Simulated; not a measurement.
**BH3O: density, localisation and related maps**

```yaml
atoms:
  - { symbol: B, position_ang: [0.2652, -0.0765, 0.1178] }
  - { symbol: H, position_ang: [0.1617, -0.2022, 1.3100] }
  - { symbol: H, position_ang: [1.2932, 0.2238, -0.4164] }
  - { symbol: O, position_ang: [-0.8078, -0.2747, -0.6980] }
  - { symbol: H, position_ang: [-1.6212, -0.5171, -0.2198] }
```

All numbers below come from RKS BLYP-D4/def2-TZVP.

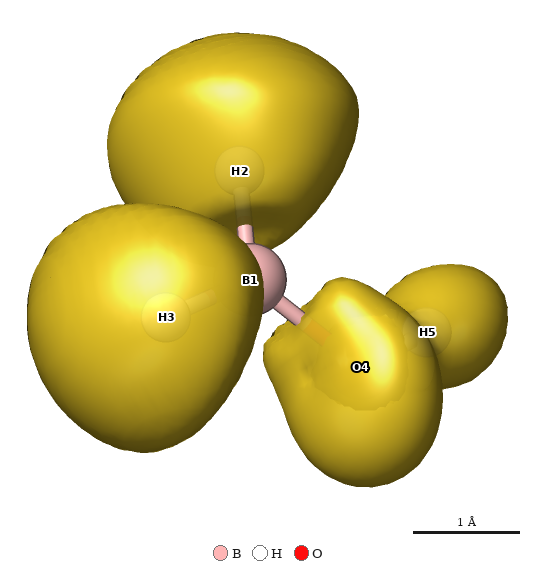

Figure 1. Isosurface of the electron localisation function at 0.75 (yellow), seen at an oblique angle. Only the valence region is drawn (cores and ρ < 0.01 e/Å³ removed).

What do the ELF domains correspond to?

Answer. At this value the surface marks out one region around a hydrogen nucleus, one region on H in which the atom's valence shell and bonds are merged and one joined region spread over several atoms (H, O), in which their bonds and any lone pairs are merged. Profiles from the grid: B–O (1.36 Å): the ELF peaks at about 0.90 between the atoms, as expected for a polar covalent bond. O–H (0.97 Å): the ELF climbs to about 1 towards the hydrogen, as it does in any bond to H: a covalent bond by its length.

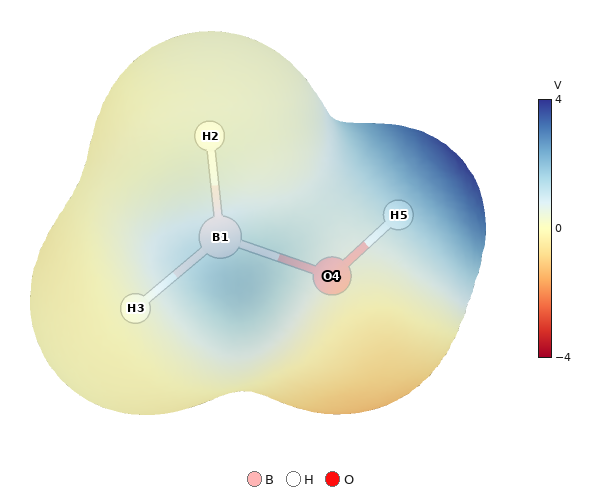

Figure 2. The electrostatic potential painted on the density surface at 0.004 e/bohr³, seen at a tilt; the colour scale runs from red (negative) to blue (positive).

Describe the electrostatic potential map.

Answer. The most negative region (about −1.2 V) lies over O4, the most positive (about +3.7 V) over H5. O4 is a likely acceptor of a hydrogen bond.

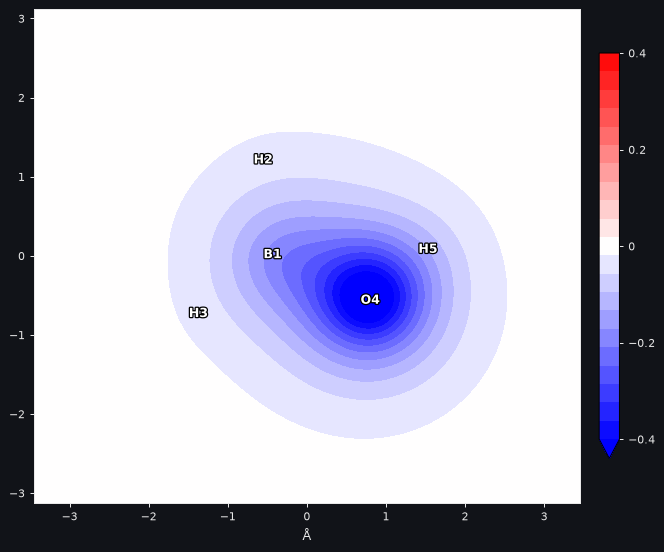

Figure 3. The HOMO−1 on a plane 0.8 Å above the molecular plane (values in Å⁻³ᐟ²; the overall sign is arbitrary).

Where does this orbital lie, and at what energy?

Answer. By Hirshfeld shares it lies mainly on O4 (about 75 %) and B1 (about 15 %); it changes sign across the molecular plane (π type). Its energy is −8.87 eV.

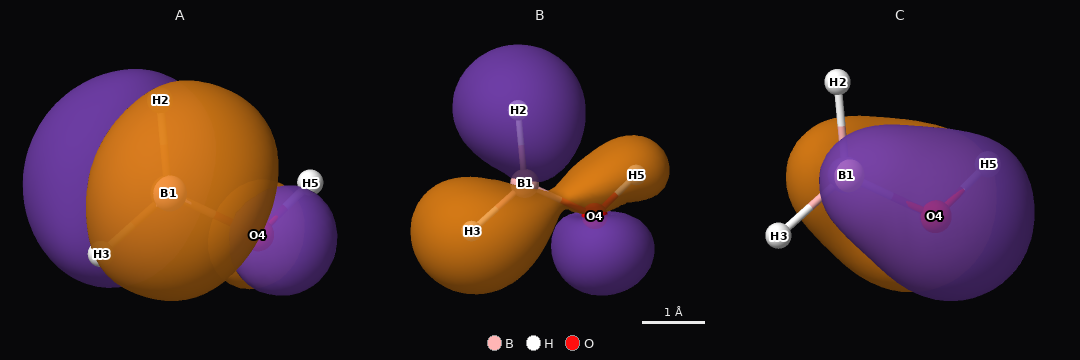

Figure 4. Three frontier orbitals at ±0.1 Å⁻³ᐟ² (orange and purple are the two phases), in no order.

Which picture is the HOMO−1, the HOMO and the LUMO?

Answer. C is the HOMO−1 (−8.87 eV). By Hirshfeld shares it lies mainly on O4 (about 75 %) and B1 (about 15 %); it changes sign across the molecular plane (π type). B is the HOMO (−7.36 eV). Its weight (Hirshfeld) is mainly on B1 (about 30 %), O4 (about 25 %), H2 (about 25 %) and H3 (about 20 %); it is symmetric in the molecular plane (an in-plane orbital: σ, lone-pair or in-plane π type). A is the LUMO (−1.38 eV). It lies mainly on B1 (about 65 %), O4 (about 15 %), H2 (about 10 %) and H3 (about 10 %); it changes sign across the molecular plane (π type).

What is the HOMO–LUMO gap?

Answer. 5.98 eV between the orbital energies.

The BLYP-D4/def2-TZVP relaxation behind this (5 atoms in its input) took 7.6 s (wall time) on one thread of Arm Neoverse V1, with a peak memory of 0.1 GiB. Launch command: `dft run input.yaml --threads 1 --pin off --max-ram 2048MiB --backend cpu --events-out ev --progress --plain --runs-dir out`. The host was shared with other jobs. The program was a development build.
